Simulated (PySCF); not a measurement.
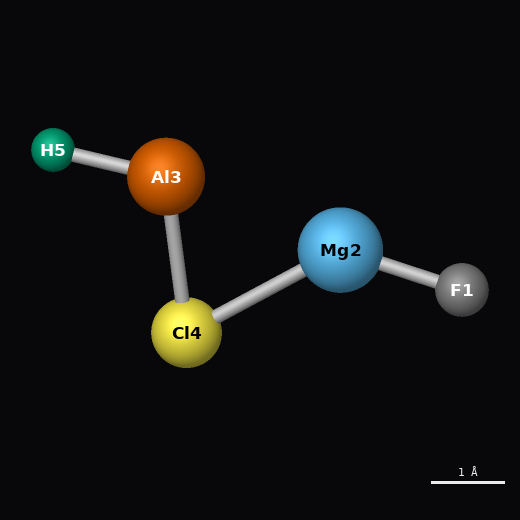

Orthographic view with a scale bar. Computed geometry: PBE0-D4/def2-TZVP optimisation. No frequency run is at hand to confirm it as a minimum.

Give an XYZ file in the frame of the picture: x to the right, y up, z towards the viewer, origin at the mean of the atomic positions.

```xyz
5
AlClFHMg
F    3.02  -0.69   0.17
Mg   1.36  -0.14   0.14
Al  -1.04   0.87   0.19
Cl  -0.76  -1.27  -0.62
H   -2.59   1.23   0.11
```

Time and hardware: the PBE0-D4/def2-TZVP run behind this (5 atoms in its input) took 55 s on 2 threads of Intel Xeon at 2.6 GHz. The host was shared with other jobs, which can slow a run.
